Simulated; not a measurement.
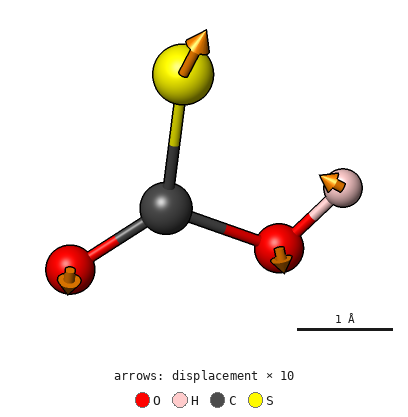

A relaxation of CHO2S (charge −1) (coarse preliminary run). The starting structure is drawn; orange arrows show the displacements, 10 times their true length. The two geometries are superimposed by the best rigid fit.

The picture is a ball-and-stick view, seen at a tilt.

Method: RKS PBE-D4/def2-SVPD. Set-up: force threshold 0.03 eV/Å; at most 250 steps.

Question: Describe the change and its energy.

Answer: After 5 accepted moves (6 points after the start) the energy has fallen by 2.25 kcal/mol. The largest force component goes from 1.9 to 0.0053 eV/Å. The line search rejected the trial step at point 2 of the run. The largest move after the best rigid fit is that of the S atom, 0.062 Å. By element the largest moves are S 0.062 Å, O 0.035 Å, H 0.030 Å, C 0.008 Å. Among the contacts that change: C–S 1.691 → 1.757 Å, C–O 1.390 → 1.406 Å, C–O 1.212 → 1.227 Å, H–O 0.969 → 0.981 Å. Bond angles that change, for instance: H–O–C 105.7° → 102.1°.

Time and hardware: the run behind this (5 atoms in its input) took 11 s (wall time) on 2 threads of Arm Neoverse V1. Command: `dft run in.yaml --threads 2 --pin off --events-out ev --progress --plain --max-ram 5222MiB`. The host was shared, and the program was a development build.
